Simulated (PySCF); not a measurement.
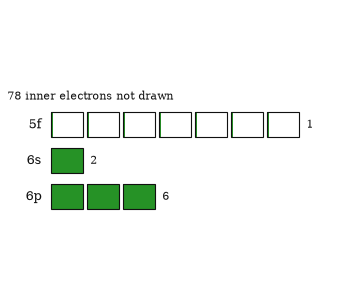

The outer shells of the nominal configuration: a box for each of the 2l + 1 orbitals, shaded by the share of the shell that is filled, with the electron count at the right.

# Atomic calculation, with input and output: Th³⁺

System: Th³⁺, configuration 1s2 2s2 2p6 3s2 3p6 3d10 4s2 4p6 4d10 4f14 5s2 5p6 5d10 5f1 6s2 6p6, multiplicity 2.
Method: unrestricted PBE, cc-pVDZ-X2C, spin-free X2C-1e, Gaussian nucleus (PySCF).

The program's output (extracts):
```
damping factor = 0
level_shift factor = 0
DIIS = <class 'pyscf.scf.diis.CDIIS'>
diis_start_cycle = 1
diis_space = 10
diis_damp = 0
SCF conv_tol = 1e-09
SCF conv_tol_grad = None
number electrons alpha = 44  beta = 43
XC functionals = PBE
    J. P. Perdew, K. Burke, and M. Ernzerhof.,  Phys. Rev. Lett. 77, 3865 (1996)
    J. P. Perdew, K. Burke, and M. Ernzerhof.,  Phys. Rev. Lett. 78, 1396 (1997)
    J. P. Perdew, K. Burke, and M. Ernzerhof.,  Phys. Rev. Lett. 77, 3865 (1996)
    J. P. Perdew, K. Burke, and M. Ernzerhof.,  Phys. Rev. Lett. 78, 1396 (1997)
cycle= 1 E= -26451.0992344142  delta_E= -0.0114  |g|= 0.0426  |ddm|= 0.292
cycle= 2 E= -26451.0996993273  delta_E= -0.000465  |g|= 0.0163  |ddm|= 0.0499
cycle= 3 E= -26451.0997876248  delta_E= -8.83e-05  |g|= 0.00456  |ddm|= 0.0203
cycle= 4 E= -26451.0997911251  delta_E= -3.5e-06  |g|= 0.000396  |ddm|= 0.00431
cycle= 5 E= -26451.099791167  delta_E= -4.19e-08  |g|= 0.000107  |ddm|= 0.00157
cycle= 6 E= -26451.0997911709  delta_E= -3.95e-09  |g|= 2.56e-05  |ddm|= 9.52e-05
cycle= 7 E= -26451.09979117  delta_E= 9.31e-10  |g|= 0.000125  |ddm|= 0.00184
cycle= 8 E= -26451.0997911696  delta_E= 4.11e-10  |g|= 8.1e-06  |ddm|= 0.00115
converged SCF energy = -26451.0997911696  <S^2> = 0.75095522  2S+1 = 2.000955
```

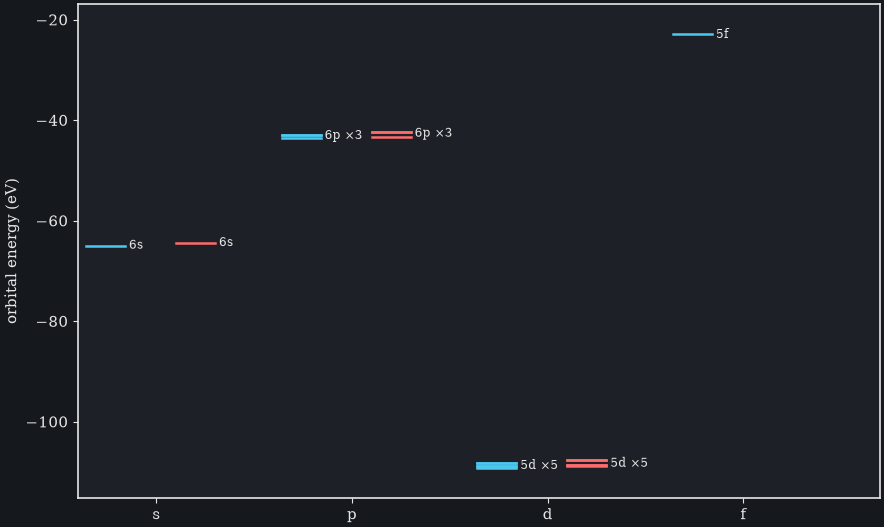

Orbital energies of the mean field, from the top down to −109.1 eV, by angular momentum, α spin at the left of each column and β at the right; ×n counts the orbitals under one label. Empty levels that the record names by l alone aren't drawn. The highest filled orbital is 5f α at −23.0 eV, the lowest empty one f α at −23.1 eV.

The input:
```python
from pyscf import gto, scf, dft, mp, cc
import basis_set_exchange as bse
mol = gto.M(atom="Th 0 0 0", charge=3, spin=1, symmetry="D2h",
            basis=gto.basis.parse(bse.get_basis("cc-pVDZ-X2C", elements=["Th"], fmt="nwchem")),
            nucmod="G")
mf = dft.UKS(mol, xc="PBE").sfx2c1e()
mf.irrep_nelec = {'Ag': (12, 12), 'B1g': (3, 3), 'B2g': (3, 3), 'B3g': (3, 3), 'Au': (1, 1), 'B1u': (7, 7), 'B2u': (8, 7), 'B3u': (7, 7)}
mf.kernel()
```

The script is an equivalent of what the driver set up; the driver started from orbitals of its own, so the log can be shorter than this script's would be, and it computed the properties (radii, ⟨L²⟩, response) afterwards. It held the occupations shell by shell, which the script's counts by irreducible representation don't always enforce.

Results in brief:

```
      quantity                      value
       outcome                  converged
  total energy        −26451.0998 hartree
          ⟨S²⟩                      0.751
          ⟨L²⟩                      12.02
SCF iterations                          8
      hardware  1 CPU thread, shared host
      CPU time    3.1 s (integrals apart)
```

Notes:

The driver held the occupations shell by shell, and empty f levels lie below the filled 5f.
